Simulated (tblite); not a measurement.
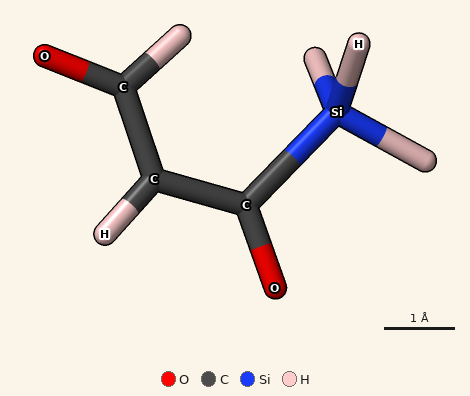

**Figure 1.** The input geometry (stick view, seen at a tilt). Bond lengths as drawn: C–C 1.39 to 1.40 Å, C–H 1.08 to 1.13 Å, C–O 1.24 to 1.25 Å, C–Si 1.92 Å and H–Si 1.47 Å.

# Frequency calculation of C3H5O2Si (charge −1)

C3H5O2Si, charge −1, computed with GFN2-xTB harmonic vibrations, gas phase (tblite 0.8.0).

It belongs to a series of runs on one base structure; here: H replaced by SiH3.

## Input file
```
{"job": {"kind": "ir", "xc": "GFN2-xTB", "basis": "xTB"}, "charge": -1, "multiplicity": 1}
O     -0.445361    -2.216901    -0.400448
C     -0.106697    -1.026865    -0.200365
Si    -1.540045     0.166007     0.244867
C      1.208306    -0.555432    -0.284021
C      1.558856     0.769733    -0.058743
O      2.675358     1.300725    -0.102184
H     -1.772861     1.251473    -0.721213
H     -1.452905     0.777987     1.580469
H     -2.784009    -0.620185     0.256052
H      1.990847    -1.262313    -0.538448
H      0.673936     1.418441     0.198072
```

The first line tells a small driver script what to run in tblite; the rest is the geometry in Å.

Machine: 1 CPU thread, shared host.

Command:
```bash
OMP_NUM_THREADS=1 python <driver script> task.json out
```

## Log
```
mode    cm-1     km/mol
  1     129.2      0.35
  2     159.2     10.42
  3     159.5     14.08
  4     217.9      5.13
  5     302.8     21.98
  6     419.9     23.16
  7     424.9      5.63
  8     500.6     32.27
  9     579.0     48.40
 10     605.4     24.21
 11     677.3      7.57
 12     789.7     64.79
 13     797.8    274.57
 14     820.8    348.60
 15     855.1    160.31
 16     938.7      0.38
 17    1196.7     49.83
 18    1229.1     92.34
 19    1336.3      8.12
 20    1418.9     75.67
 21    1567.6    722.28
 22    1683.0    789.80
 23    2154.6    451.17
 24    2157.9    615.65
 25    2191.0    171.58
 26    2528.9    318.42
 27    3022.9    121.38
```

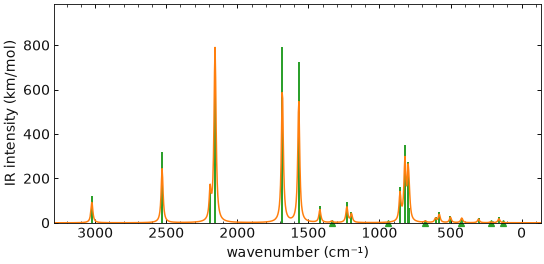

**Figure 2.** Harmonic infrared spectrum, unscaled: sticks (degenerate modes added up, dark ones marked on the axis) with a Lorentzian envelope of 16 cm⁻¹ full width, scaled to the tallest stick. 27 modes from 129 to 3023 cm⁻¹, none imaginary. The strongest line is at 1683 cm⁻¹ (790 km/mol).

## Key numbers

```tsv
quantity	value
outcome	converged
total energy	−517.6237 eV
zero-point energy	41.2640 kcal/mol
peak memory	0.17 GiB
```

Time and hardware: the GFN2-xTB harmonic vibrations run behind this (11 atoms in its input) needed 0.25 s on one thread of Arm Neoverse V1. The machine was shared, so the time is rough.
